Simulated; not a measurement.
# Abstraction of H: C4H10O + CSF3 → C4H9O + CHF3S

Species: C4H10O (diethyl ether) `CCOCC`, singlet; CSF3 `FC(F)(F)[S]`, doublet; C4H9O `[CH2]COCC`, doublet; CHF3S (trifluoromethanethiol) `FC(F)(F)S`, singlet. A radical takes H: the energy is the difference in strength between the C–H bond broken and the S–H bond made.

Shapes, held fixed at every level: PBE0-D4/def2-TZVP. Flexible molecules stand in one conformer, not always the lowest. Programs: an electronic-structure code. Electronic energies: no zero-point or thermal term.

| level | kind | ΔE (kJ/mol) | less CCSD(T)/CBS estimate |
| --- | --- | --- | --- |
| HF/def2-TZVPP | Hartree–Fock | +69.8 | +5.5 |
| r2SCAN-D4/def2-TZVPP | meta-GGA | +52.8 | -11.5 |
| B3LYP-D4/def2-TZVPP | global hybrid | +64.1 | -0.2 |
| PBE0-D4/def2-TZVPP | global hybrid | +60.5 | -3.8 |
| wB97M-V/def2-TZVPP | range-separated hybrid | +62.6 | -1.7 |
| wB97X-V/def2-TZVPP | range-separated hybrid | +65.2 | +0.9 |
| MP2/def2-TZVPP | perturbation theory | +68.6 | +4.3 |
| CCSD(T)/CBS estimate | coupled cluster or CI | +64.3 | 0.0 |

The highest level, CCSD(T)/CBS estimate, gives ΔE = +64.3 kJ/mol; the levels span +52.8 to +69.8. The column of differences is taken from that level and isn't an error. No measured value is set beside it here. Open shells run unrestricted unless RO is named. The CBS estimate extrapolates MP2 from def2-TZVPP and def2-QZVPP and adds CCSD(T) − MP2 in the triple-zeta set, cores frozen.

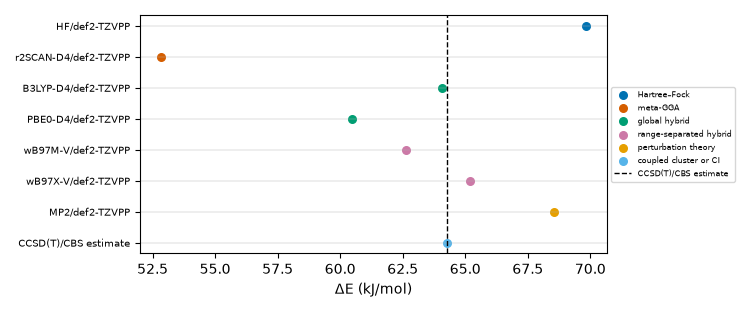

The values of the table, level by level.

Timing: 27 of the runs behind this (inputs of 5 to 15 atoms) needed 1.4 s to 2.9 min of wall time each (median 8.5 s), on 2 to 4 threads of AMD EPYC 7R13 or Intel Xeon 6975P-C (where recorded), plus one NVIDIA H100 GPU for 7 of the runs. Some hosts and some GPUs were shared, so the times are rough. The program was a development build.
